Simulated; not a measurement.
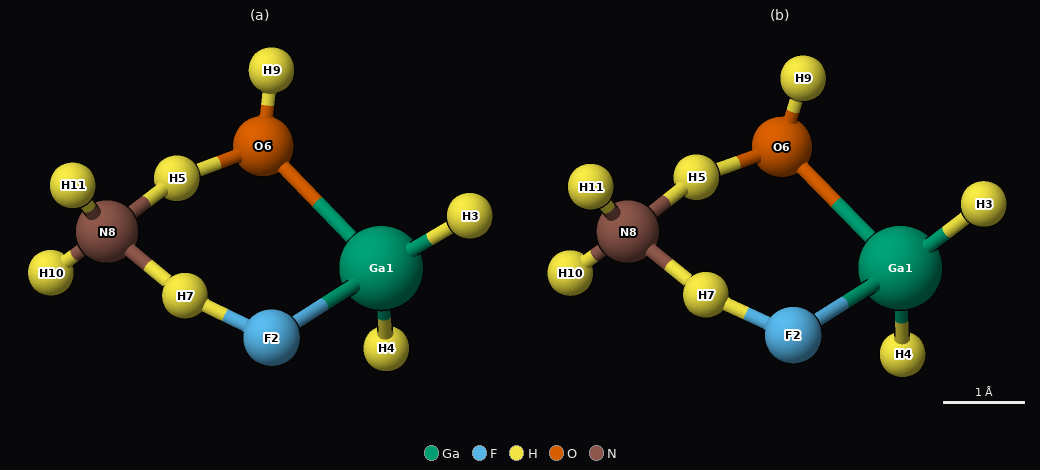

The structure of GaNH7OF before (left) and after (right) a constrained relaxation, at one scale.

Style: ball-and-stick. Shown at a tilt.

The reaction that was planned forms Ga1–O6, H5–N8, F2–H7 and breaks Ga1–F2, H5–O6, H7–N8 (atoms numbered from 1 in input order).

Method: RKS PBE0-D4/def2-SVP. (held fixed: the distance between atoms 1 (Ga) and 6 (O), the distance between atoms 5 (H) and 8 (N), the distance between atoms 2 (F) and 7 (H), the distance between atoms 1 (Ga) and 2 (F), the distance between atoms 5 (H) and 6 (O), the distance between atoms 7 (H) and 8 (N), counting from 1; force threshold 0.04 eV/Å; at most 150 steps)

Q: Describe what moved and what it gained.

A: After 5 geometry steps the energy has fallen by 8.14 kJ/mol. The largest force component left free by the constraints goes from 0.51 to 0.0027 eV/Å. The atom that moves furthest after the best rigid fit is H9 (0.25 Å). By element the largest moves are H 0.25 Å, O 0.06 Å, Ga 0.04 Å, F 0.04 Å, N 0.02 Å. Near-neighbour distances that change, for instance: Ga1–H4 1.527 → 1.552 Å, Ga1–H3 1.538 → 1.557 Å, N8–H10 1.008 → 1.018 Å, O6–H9 0.955 → 0.965 Å. Bond angles that change, for instance: Ga1–O6–H9 124.4° → 107.7°, H3–Ga1–H4 132.0° → 137.3°, H3–Ga1–O6 110.3° → 105.0°.

The PBE0-D4/def2-SVP run behind this (11 atoms in its input) took 6.5 s of wall time on 8 threads of Intel Xeon Platinum 8488C. Launch command: `dft run in.yaml --threads 8 --pin off --events-out ev --progress --plain --max-ram 19148MiB`. The host was shared with other jobs. The program was a development build.
